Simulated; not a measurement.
## Electronic structure of H$_{5}$NO$_{2}$Zn in real space

```xyz
9

Zn    0.0442    0.3808   -0.6489
O     1.6489    0.6925    0.1535
O    -1.2883    0.4207   -1.8610
H     0.4940   -0.6285    1.5193
N    -0.4192   -0.7962    1.0862
H     2.2863    1.2463   -0.3030
H    -1.0681    0.9442   -2.6367
H    -0.5519   -1.7997    0.9749
H    -1.1457   -0.4602    1.7157
```

Method: RKS PBE0-D4/def2-SVP.

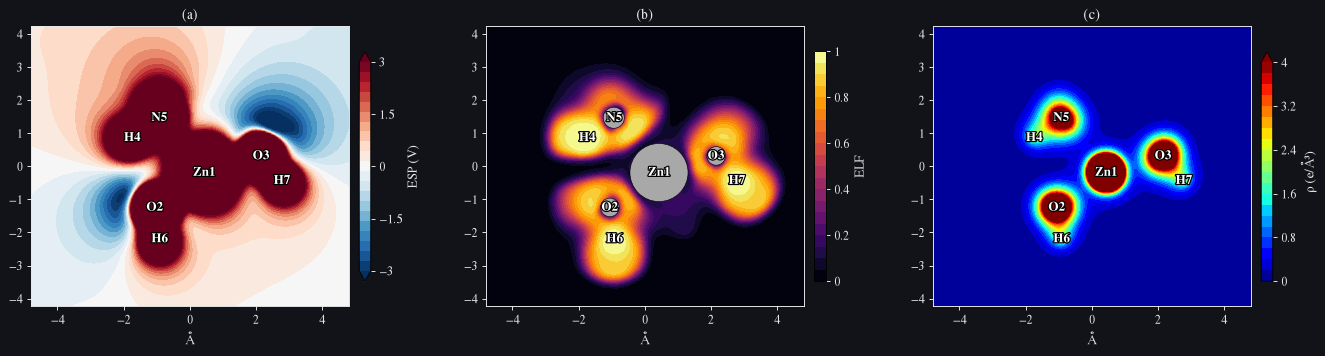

Figure 1. (a) electrostatic potential; (b) electron localisation function; (c) total electron density on the plane of atoms Zn1, O3 and H7. Grey discs cover the atomic cores in the ELF map.

Question: Describe what can be read from this map.

Answer: The plane passes through Zn, O, H and N nuclei.
Zn–O (1.80 Å): the density is about 0.82 e/Å³ at the midpoint; the ELF peaks at about 0.85 in the valence shell of O, 0.6 Å from its nucleus, and is about 0.15 at the midpoint.
Zn–N (2.15 Å): the density is about 0.42 e/Å³ at the midpoint; the ELF peaks at about 0.95 in the valence shell of N, 0.7 Å from its nucleus, and is about 0.20 at the midpoint.
O–H (0.96 Å): the density is about 3.6 e/Å³ at the midpoint; the ELF climbs to about 1 towards the hydrogen, as it does in any bond to H: a covalent bond by its length.
N–H (1.02 Å): the density is about 2.8 e/Å³ at the midpoint; the ELF climbs to about 1 towards the hydrogen (a covalent bond by its length).
The ELF also peaks beside O2 and O3, away from the bonds: lone-pair regions.
In this plane, outside the dense part of the molecule, the potential is most negative (−3.8 V) near O3.

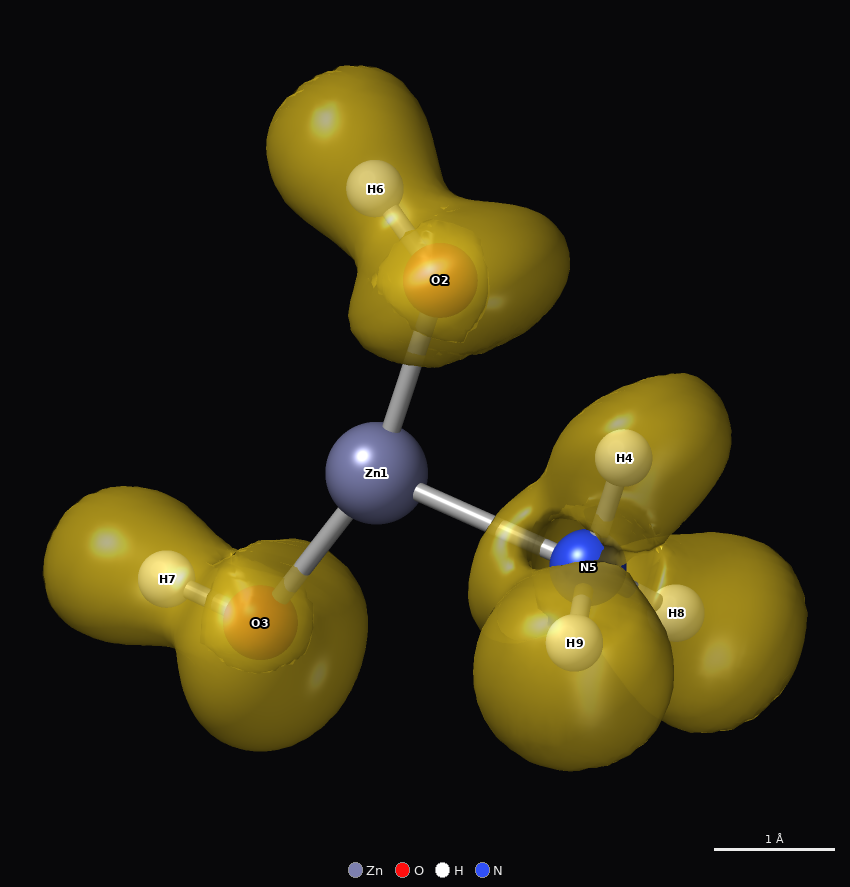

Figure 2. Isosurface of the electron localisation function at 0.75 (yellow), seen at a tilt. Only the valence region is drawn (cores and ρ < 0.01 e/Å³ removed).

Question: What do the ELF domains correspond to?

Answer: At this value the surface marks out one joined region spread over several atoms (H, N), in which their bonds and any lone pairs are merged and two joined regions spread over several atoms (H, O), in which their bonds and any lone pairs are merged.

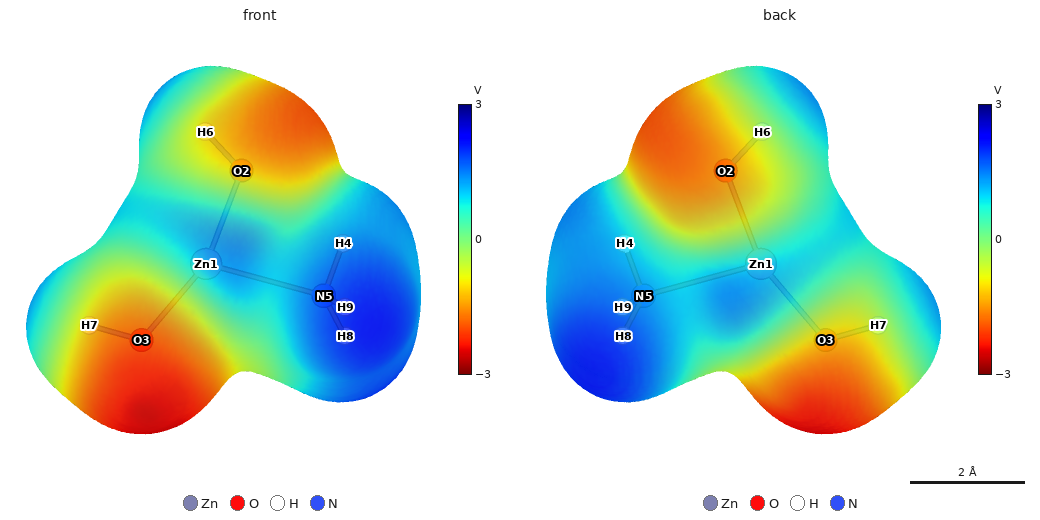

Figure 3. The electrostatic potential painted on the density surface at 0.002 e/bohr³, seen from the front and from behind; red is negative and blue positive.

Question: Which sites attract a positive test charge, and which a negative one?

Answer: A positive charge is drawn to the negative regions and a negative charge to the positive ones. The most negative region (about −2.5 V) lies over O3, the most positive (about +2.2 V) over H8 and H9. O3 is a likely acceptor of a hydrogen bond.

The PBE0-D4/def2-SVP relaxation behind this (9 atoms in its input) needed 39 s of wall time on 2 threads of Intel Xeon at 2.7 GHz, with a peak memory of 0.23 GiB. Command: `dft run input.yaml --threads 2 --pin off --max-ram 3072MiB --backend cpu --events-out ev --progress --plain --runs-dir out`. The host was shared with other jobs. The program was a development build.
